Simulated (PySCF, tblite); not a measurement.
**C₃H₁₂GaOSi−: geometry, infrared bands and NMR shifts**

What infrared bands and NMR shifts should C₃H₁₂GaOSi− (`C[Si](C)(C)[O][GaH3-]`) show?

Programs: tblite 0.8.0 and PySCF 2.14.0, with density-fitted response routines of our own. Each step states its level of theory. These are calculated values for one molecule in the gas phase, unless marked as measured. Atoms are numbered from 0 throughout.

**1. The starting structure**

18 atoms, charge -1, multiplicity 1; geometry from: force field or distance geometry start.

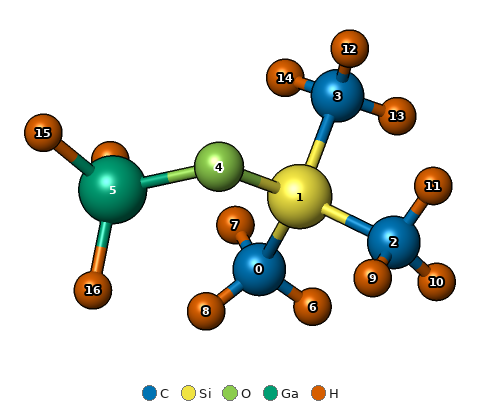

As it starts; carbon blue, silicon yellow, oxygen green, gallium teal, hydrogen orange, atoms numbered.

**2. Geometry optimisation with GFN2-xTB**

The job: settings as JSON, then the geometry in Å.

```
{"job": {"kind": "relax", "xc": "GFN2-xTB", "basis": "xTB"}, "charge": -1, "multiplicity": 1}
C      0.173700    -1.088900     1.140800
Si    -0.421000     0.026500    -0.255600
C     -1.843300    -0.707400    -1.182000
C     -1.055100     1.589000     0.576400
O      0.860200     0.499000    -1.275700
Ga     2.490100     0.164900    -0.522000
H     -0.661200    -1.676200     1.579200
H      0.507900    -0.393000     1.962600
H      1.015600    -1.732500     0.851600
H     -1.479800    -1.261300    -2.051100
H     -2.521400    -1.324700    -0.557000
H     -2.454500     0.159600    -1.532300
H     -1.228100     2.313100    -0.207500
H     -1.995900     1.263900     1.090500
H     -0.270400     1.879900     1.308300
H      3.582700     1.057100    -1.310500
H      2.821000    -1.393600    -0.659000
H      2.470900     0.630900     1.031500
```

Command:

```
$ OMP_NUM_THREADS=1 python probes_run.py task.json out
```

One launch serves the whole session: the jobs run in the order shown.

What it wrote:

```text
step      E/eV     max force
  0    -539.21181    3.649
  1    -539.53887    0.836
  2    -539.60552    0.880
  3    -539.65156    0.656
  4    -539.69911    0.371
  5    -539.71225    0.344
  6    -539.74205    0.335
  7    -539.75370    0.294
  8    -539.76377    0.258
  9    -539.77115    0.286
 10    -539.77871    0.261
 11    -539.78438    0.188
 12    -539.78924    0.203
 13    -539.79444    0.198
 14    -539.80172    0.297
 15    -539.81122    0.367
 16    -539.82083    0.308
 17    -539.82818    0.179
 18    -539.83368    0.178
 19    -539.83800    0.174
 20    -539.84120    0.149
 21    -539.84336    0.101
 22    -539.84488    0.110
 23    -539.84640    0.122
 24    -539.84842    0.165
 25    -539.85086    0.148
 26    -539.85326    0.127
 27    -539.85534    0.101
 28    -539.85733    0.114
 29    -539.85963    0.151
 30    -539.86222    0.132
 31    -539.86438    0.114
 32    -539.86592    0.100
 33    -539.86738    0.112
 34    -539.86911    0.129
 35    -539.87120    0.179
 36    -539.87346    0.175
 37    -539.87567    0.107
 38    -539.87794    0.126
 39    -539.88056    0.121
 40    -539.88351    0.193
 41    -539.88647    0.211
 42    -539.88922    0.140
 43    -539.89124    0.135
 44    -539.89228    0.147
 45    -539.89427    0.113
 46    -539.89615    0.090
 47    -539.89899    0.128
 48    -539.90207    0.165
 49    -539.90522    0.150
 50    -539.90700    0.089
 51    -539.90870    0.098
 52    -539.91034    0.130
 53    -539.91472    0.207
 54    -539.92088    0.253
 55    -539.92674    0.252
 56    -539.92760    0.158
 57    -539.93142    0.098
 58    -539.93218    0.094
 59    -539.93417    0.087
 60    -539.93505    0.079
 61    -539.93602    0.083
 62    -539.93686    0.070
 63    -539.93806    0.063
 64    -539.93904    0.049
 65    -539.93957    0.048
 66    -539.93981    0.040
 67    -539.94002    0.038
 68    -539.94029    0.047
 69    -539.94067    0.059
 70    -539.94113    0.083
 71    -539.94168    0.095
 72    -539.94234    0.082
 73    -539.94311    0.064
 74    -539.94389    0.070
 75    -539.94456    0.075
 76    -539.94508    0.056
 77    -539.94549    0.044
 78    -539.94581    0.048
 79    -539.94610    0.067
 80    -539.94640    0.066
 81    -539.94676    0.043
 82    -539.94703    0.029
 83    -539.94723    0.027
 84    -539.94735    0.026
 85    -539.94747    0.028
 86    -539.94761    0.033
 87    -539.94776    0.029
 88    -539.94793    0.039
 89    -539.94812    0.041
 90    -539.94835    0.041
 91    -539.94865    0.054
 92    -539.94897    0.050
 93    -539.94924    0.037
 94    -539.94943    0.028
 95    -539.94956    0.024
 96    -539.94964    0.034
 97    -539.94973    0.023
 98    -539.94981    0.017
 99    -539.94995    0.022
100    -539.95007    0.031
101    -539.95021    0.030
102    -539.95031    0.027
103    -539.95043    0.025
104    -539.95056    0.024
105    -539.95070    0.028
106    -539.95082    0.023
107    -539.95091    0.023
108    -539.95103    0.025
109    -539.95122    0.041
110    -539.95148    0.054
111    -539.95172    0.044
112    -539.95184    0.020
113    -539.95189    0.028
114    -539.95194    0.022
115    -539.95202    0.016
116    -539.95217    0.026
117    -539.95244    0.039
118    -539.95283    0.054
119    -539.95324    0.057
120    -539.95357    0.044
121    -539.95382    0.033
122    -539.95408    0.033
123    -539.95433    0.032
124    -539.95449    0.034
125    -539.95459    0.056
126    -539.95476    0.032
127    -539.95494    0.025
128    -539.95508    0.030
129    -539.95519    0.026
130    -539.95524    0.014
131    -539.95527    0.007
```

Step by step: (not every step is listed)

| step | energy from step 0 (eV) | largest force (eV/Å) |
| --- | --- | --- |
| 0 | 0.0000 | 3.6490 |
| 1 | -0.3271 | 0.8365 |
| 2 | -0.3937 | 0.8804 |
| 3 | -0.4398 | 0.6564 |
| 4 | -0.4873 | 0.3708 |
| 5 | -0.5004 | 0.3439 |
| 6 | -0.5302 | 0.3354 |
| 7 | -0.5419 | 0.2938 |
| 8 | -0.5520 | 0.2575 |
| 19 | -0.6262 | 0.1743 |
| 30 | -0.6504 | 0.1320 |
| 41 | -0.6747 | 0.2112 |
| 52 | -0.6985 | 0.1301 |
| 63 | -0.7262 | 0.0629 |
| 74 | -0.7321 | 0.0702 |
| 85 | -0.7357 | 0.0283 |
| 96 | -0.7378 | 0.0341 |
| 107 | -0.7391 | 0.0231 |
| 118 | -0.7410 | 0.0545 |
| 126 | -0.7429 | 0.0316 |
| 127 | -0.7431 | 0.0251 |
| 128 | -0.7433 | 0.0304 |
| 129 | -0.7434 | 0.0258 |
| 130 | -0.7434 | 0.0140 |
| 131 | -0.7435 | 0.0073 |

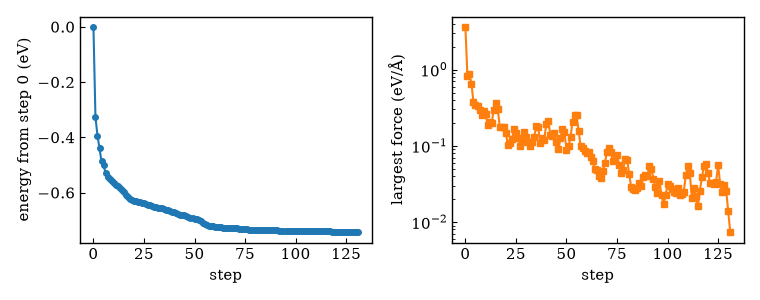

Energy and force, step by step.

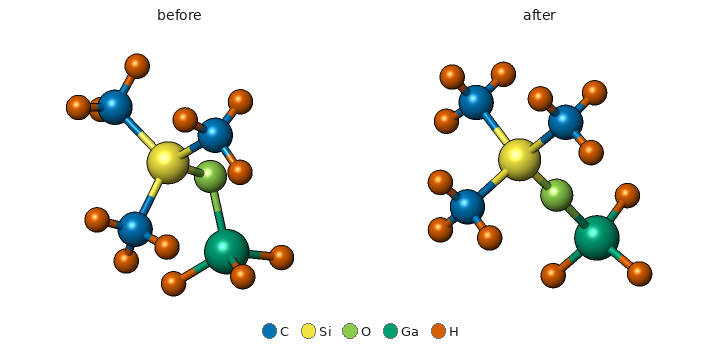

Before and after, at one scale.

Distances of close pairs at the start and the end, largest changes first:

| bond | before (Å) | after (Å) | change (Å) |
| --- | --- | --- | --- |
| Si1–O4 | 1.705 | 1.588 | -0.116 |
| Si1–C2 | 1.849 | 1.918 | +0.069 |
| Ga5–H17 | 1.622 | 1.561 | -0.061 |
| Ga5–H15 | 1.616 | 1.561 | -0.055 |
| C0–H7 | 1.128 | 1.086 | -0.041 |
| Si1–C3 | 1.880 | 1.919 | +0.038 |
| Ga5–H16 | 1.599 | 1.561 | -0.038 |
| C0–Si1 | 1.884 | 1.918 | +0.035 |

The final coordinates are the input of the step that follows.

**3. Infrared spectrum with GFN2-xTB**

The job: settings as JSON, then the geometry in Å.

```
{"job": {"kind": "ir", "xc": "GFN2-xTB", "basis": "xTB"}, "charge": -1, "multiplicity": 1}
C     -0.444956    -1.334965     1.526425
Si    -0.361815    -0.039461     0.114066
C     -1.475911    -0.681230    -1.309650
C     -1.165388     1.571234     0.777830
O      1.130011     0.206836    -0.372794
Ga     2.865986     0.415040    -0.927038
H     -1.468858    -1.546711     1.824919
H      0.093521    -0.986907     2.403117
H      0.012650    -2.269516     1.215807
H     -1.119759    -1.638967    -1.677982
H     -2.507015    -0.808262    -0.988872
H     -1.468723     0.010706    -2.146889
H     -1.209164     2.330461     0.002492
H     -2.178061     1.399626     1.134628
H     -0.586430     1.980970     1.600301
H      2.815533     1.207103    -2.270670
H      3.454845    -1.018821    -1.112761
H      3.604773     1.209180     0.195415
```

What it wrote:

```text
mode    cm-1     km/mol
  1      26.0      0.00
  2      42.5      0.02
  3      42.8      0.02
  4      80.9      0.00
  5      98.9      0.05
  6     103.0      0.05
  7     160.3      8.66
  8     165.4      0.29
  9     165.6      0.46
 10     245.2     15.42
 11     245.2     15.42
 12     302.0     12.64
 13     495.4    107.57
 14     495.9    107.65
 15     621.1      4.59
 16     701.1    830.34
 17     703.1     33.51
 18     703.5     22.89
 19     749.5    381.85
 20     750.3    381.36
 21     767.3      0.01
 22     785.5      4.41
 23     786.1      3.85
 24     838.2     64.90
 25     842.1    264.89
 26     842.4    262.99
 27    1051.8    620.39
 28    1366.4      6.84
 29    1366.6      6.72
 30    1368.6      3.85
 31    1461.2     16.78
 32    1500.0      0.03
 33    1505.3      0.95
 34    1505.8      1.05
 35    1508.6      0.02
 36    1508.8      0.03
 37    1514.9      0.95
 38    1659.1    652.57
 39    1661.0    652.90
 40    3013.8      0.91
 41    3014.1      0.72
 42    3021.3    221.95
 43    3030.1      1.59
 44    3033.5     35.43
 45    3034.3     30.78
 46    3036.8     48.96
 47    3038.8     91.01
 48    3040.0     85.16
```

The strongest bands and the atoms that carry them (share of the mass-weighted mode):

| cm⁻¹ | km/mol | atoms |
| --- | --- | --- |
| 701 | 830.3 | H16 32 %, H17 31 %, H15 31 % |
| 750 | 381.9 | H15 57 %, H16 30 % |
| 750 | 381.4 | H17 55 %, H16 35 % |
| 842 | 264.9 | Si1 19 %, H14 18 %, H12 14 %, H7 14 % |
| 842 | 263.0 | H9 19 %, Si1 19 %, H8 16 %, H11 10 % |
| 1052 | 620.4 | O4 60 %, Si1 36 % |
| 1659 | 652.6 | H16 58 %, H17 38 % |
| 1661 | 652.9 | H15 63 %, H17 28 % |

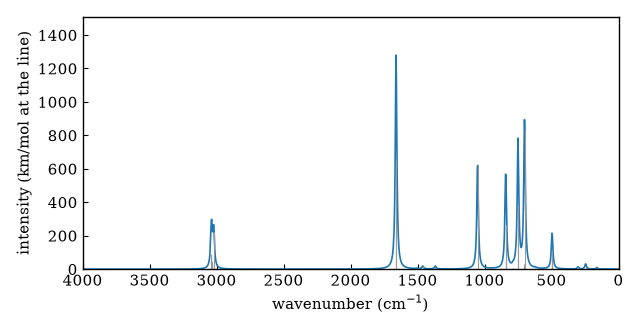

The infrared spectrum from these modes, unscaled. Lines are broadened to a width of 14 cm⁻¹ (Lorentzian).

**4. NMR shieldings: PBE0/pcSseg-1**

Settings changed since step 3:

```diff
@@ -1,2 +1,2 @@
-{"job": {"kind": "ir", "xc": "GFN2-xTB", "basis": "xTB"}, "charge": -1, "multiplicity": 1}
+{"job": {"kind": "nmr", "xc": "PBE0", "basis": "pcSseg-1"}, "charge": -1, "multiplicity": 1}
 C     -0.444956    -1.334965     1.526425
```

With the program's defaults for keys left out, this is: GIAO PBE0/pcSseg-1 NMR shielding, non-relativistic, gas phase.

What it wrote:

```text
coarse grid: 64216 points
cycle   1  E = -2410.1475605670  dE = -3.533e-01  |g| = 1.326e+00  |ddm| = 3.757e+00
cycle   2  E = -2409.6719379443  dE =  4.756e-01  |g| = 2.029e+00  |ddm| = 3.165e+00
cycle   3  E = -2410.3734520846  dE = -7.015e-01  |g| = 4.099e-01  |ddm| = 2.585e+00
cycle   4  E = -2410.4032886432  dE = -2.984e-02  |g| = 8.412e-02  |ddm| = 3.390e-01
cycle   5  E = -2410.4042203022  dE = -9.317e-04  |g| = 2.150e-02  |ddm| = 6.900e-02
cycle   6  E = -2410.4042830662  dE = -6.276e-05  |g| = 6.199e-03  |ddm| = 1.965e-02
cycle   7  E = -2410.4042911680  dE = -8.102e-06  |g| = 1.149e-03  |ddm| = 5.365e-03
final grid: 134512 points
cycle   8  E = -2410.4042939349  dE =  7.807e-08  |g| = 1.465e-03  |ddm| = 3.275e-03
cycle   9  E = -2410.4042933964  dE =  5.385e-07  |g| = 2.244e-03  |ddm| = 3.276e-03
cycle  10  E = -2410.4042944157  dE = -1.019e-06  |g| = 3.058e-04  |ddm| = 1.949e-03
cycle  11  E = -2410.4042944348  dE = -1.911e-08  |g| = 3.421e-05  |ddm| = 2.812e-04
cycle  12  E = -2410.4042944350  dE = -1.664e-10  |g| = 5.431e-06  |ddm| = 2.648e-05
converged SCF energy = -2410.4042944350

GIAO shielding tensors (ppm)
atom      isotropic    diamagn.    paramagn.     s11        s22        s33       span
  0 C      183.512     255.412     -71.900    175.432    182.378    192.725     17.293
  1 Si     371.174     879.296    -508.122    339.725    340.453    433.344     93.619
  2 C      183.398     255.376     -71.978    175.085    182.430    192.680     17.595
  3 C      183.325     255.309     -71.984    175.111    182.173    192.691     17.580
  4 O      298.734     400.749    -102.015    225.698    334.993    335.511    109.814
  5 Ga    1519.403    2636.551   -1117.147   1451.783   1453.771   1652.656    200.873
  6 H       32.604      32.216       0.387     28.851     30.195     38.766      9.916
  7 H       31.907      32.519      -0.612     28.439     29.656     37.625      9.186
  8 H       31.838      32.527      -0.690     28.275     29.691     37.547      9.272
  9 H       31.888      32.521      -0.633     28.391     29.687     37.586      9.195
 10 H       32.612      32.209       0.403     28.858     30.211     38.767      9.909
 11 H       31.848      32.460      -0.612     28.325     29.642     37.576      9.250
 12 H       31.900      32.450      -0.550     28.398     29.664     37.638      9.240
 13 H       32.607      32.183       0.424     28.867     30.213     38.742      9.875
 14 H       31.860      32.458      -0.597     28.317     29.673     37.591      9.273
 15 H       27.663      29.751      -2.088     20.763     24.422     37.804     17.041
 16 H       27.652      29.757      -2.105     20.738     24.499     37.720     16.982
 17 H       27.661      29.751      -2.090     20.763     24.427     37.792     17.030
```

It took 46 s on 1 thread of Intel Xeon Platinum 8375C at 2.90GHz, shared host; peak memory 0.8 GiB.

Shifts follow as δ = σ(reference) − σ, with reference shieldings (ppm) from runs at the same level and on the same kind of geometry: 1H TMS 31.72, 13C TMS 186.9, 29Si TMS 349.2, 17O H2O 336.1. The references are single molecules in the gas phase, so shifts against H2O, NH3, PH3, H3PO4 or CFCl3 are not on the usual liquid scales and can be off by tens of ppm. Atoms listed in one row are averaged.

| atoms | environment | σ (ppm) | δ (ppm) |
| --- | --- | --- | --- |
| C0, C2, C3 | methyl carbon bonded to Si | 183.4 | 3.5 |
| H15, H16, H17 | hydrogen on a Ga bonded to O | 27.66 | 4.06 |
| H6, H7, H8, H9, H10 and 4 more | hydrogen on a methyl carbon bonded to Si | 32.12 | -0.40 |
| Si1 | silicon bonded to 3 C, O | 371.2 | -22.0 |
| O4 | oxygen bonded to Ga, Si | 298.7 | 37.3 |
| Ga5 | Ga bonded to O, 3 H | 1519 | – |

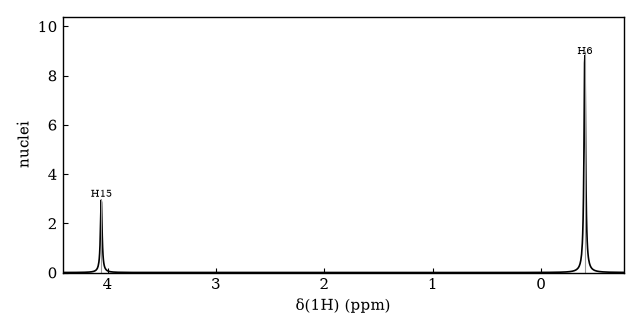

1H lines at the computed shifts, without couplings. Lines are broadened to a width of 0.02 ppm (Lorentzian).

The run also stored atomic charges by several schemes (e):

| atoms | Mulliken | IAO | Hirshfeld | ESP fit |
| --- | --- | --- | --- | --- |
| C0, C2, C3 | -0.65 | -0.75 | -0.23 | -0.72 |
| Si1 | 1.15 | 1.30 | 0.42 | 1.29 |
| O4 | -0.82 | -0.86 | -0.39 | -0.69 |
| Ga5 | 0.55 | 0.27 | 0.14 | 0.57 |

IAO charges:

C0 -0.75; Si1 1.30; C2 -0.75; C3 -0.75; O4 -0.86; Ga5 0.27; H6 0.12; H7 0.14; H8 0.14; H9 0.14; H10 0.12; H11 0.14; H12 0.14; H13 0.12; H14 0.14; H15 -0.22; H16 -0.23; H17 -0.22

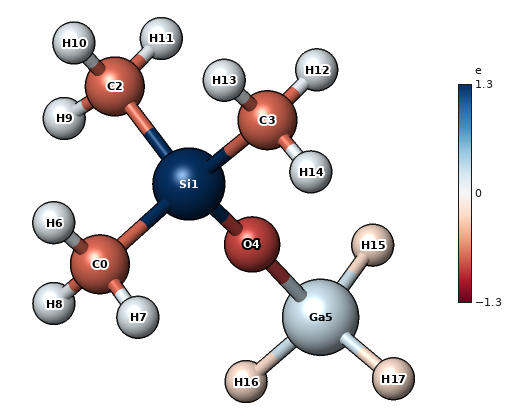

IAO charges, as colours on the atoms.

Mayer bond orders: C0–Si1 0.86, Si1–C2 0.86, Si1–C3 0.86, Si1–O4 1.28, O4–Ga5 0.51.

The fields below are evaluated on a grid from the run's orbitals.

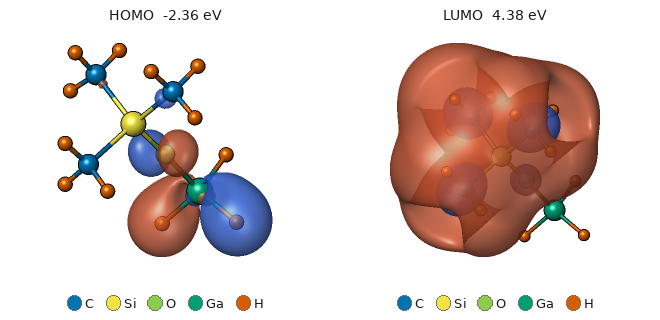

PBE0/pcSseg-1 orbitals near the gap, drawn at the value that encloses 70 % of each; the two colours are the two signs.

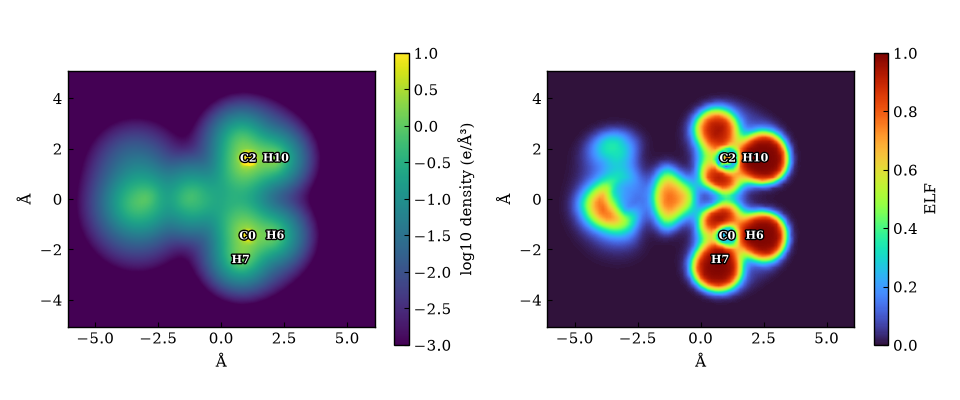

Density (left) and ELF (right) in a plane through or near 5 of the atoms.

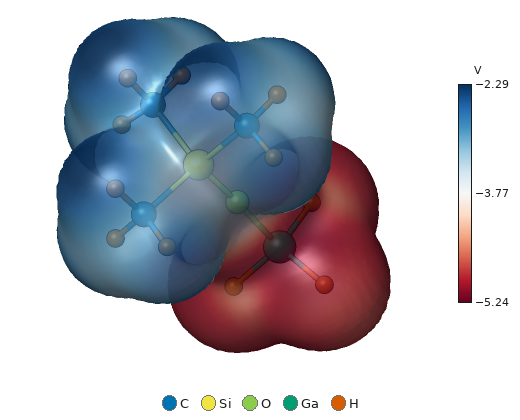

Electrostatic potential on the surface of density 0.002 e/bohr³; red is low, blue high. It runs from -5.24 V near O4 to -2.29 V near H13.

**5. Results**

| quantity | value |
| --- | --- |
| strongest single infrared mode (GFN2-xTB) | 701 cm⁻¹, 830 km/mol |
| zero-point energy (GFN2-xTB) | 82.9 kcal/mol |
| 13C shifts against TMS (PBE0/pcSseg-1, means over atoms taken as alike) | 3.5 ppm |
| 1H shifts against TMS (PBE0/pcSseg-1, means over atoms taken as alike) | 4.06, -0.40 ppm |
| 29Si shifts against TMS (PBE0/pcSseg-1) | -22.0 ppm |
| 17O shifts against H2O (PBE0/pcSseg-1) | 37.3 ppm |
| shieldings of Ga (PBE0/pcSseg-1) | Ga5 1519.4 ppm |

What this shows: Relaxing lowered the energy by 0.743 eV in 131 steps; the close pair that moved most is Si1–O4, from 1.705 to 1.588 Å. No mode is imaginary among the 48: a minimum at this level. GFN2-xTB is a fitted tight-binding method: band positions and strengths are rough. Its intensities can rank the bands wrongly. At PBE0/pcSseg-1: The largest span, 201 ppm, is at Ga5, where the paramagnetic term is -1117 ppm. Spin-orbit coupling is left out, which matters for shieldings and couplings at and beside the heavy atoms.
